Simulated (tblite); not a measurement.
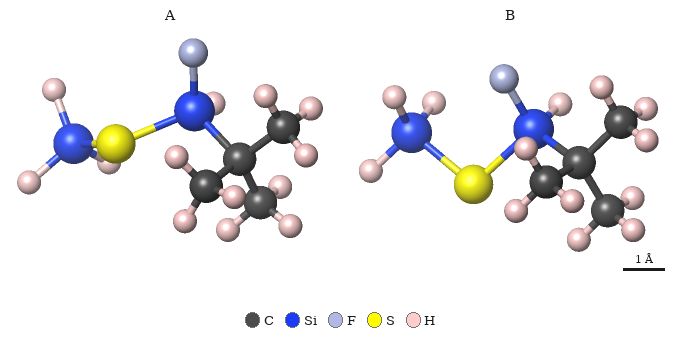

Two geometries of C4H13FSSi2, drawn at one scale. One is the start of a relaxation, the other its converged end. The picture is a ball-and-stick view, seen at a tilt.

Computed with GFN2-xTB geometry optimisation, gas phase (tblite). 

Question: Which one is relaxed?

Answer: Structure B is the relaxed one. The largest move after the best rigid fit is that of the S atom, 1.55 Å. By element the largest moves are S 1.55 Å, H 1.53 Å, F 1.10 Å, Si 0.57 Å, C 0.39 Å. Near-neighbour distances that change, for instance: F–Si 1.690 → 1.621 Å, C–H 1.128 → 1.088 Å, C–C 1.493 → 1.530 Å, H–Si 1.477 → 1.453 Å. Among the angles between lasting bonds that change: Si–S–Si 114.2° → 102.8°, F–Si–H 112.4° → 102.5°, S–Si–H 108.6° → 102.0°. Groups turn about S–Si by about 65°, C–Si by about 30°, C–C by about 25°. After 178 geometry steps the energy has fallen by 0.641 eV. The run took 6.2 s on 1 thread of Intel(R) Xeon(R) Processor @ 2.50GHz (shared host).
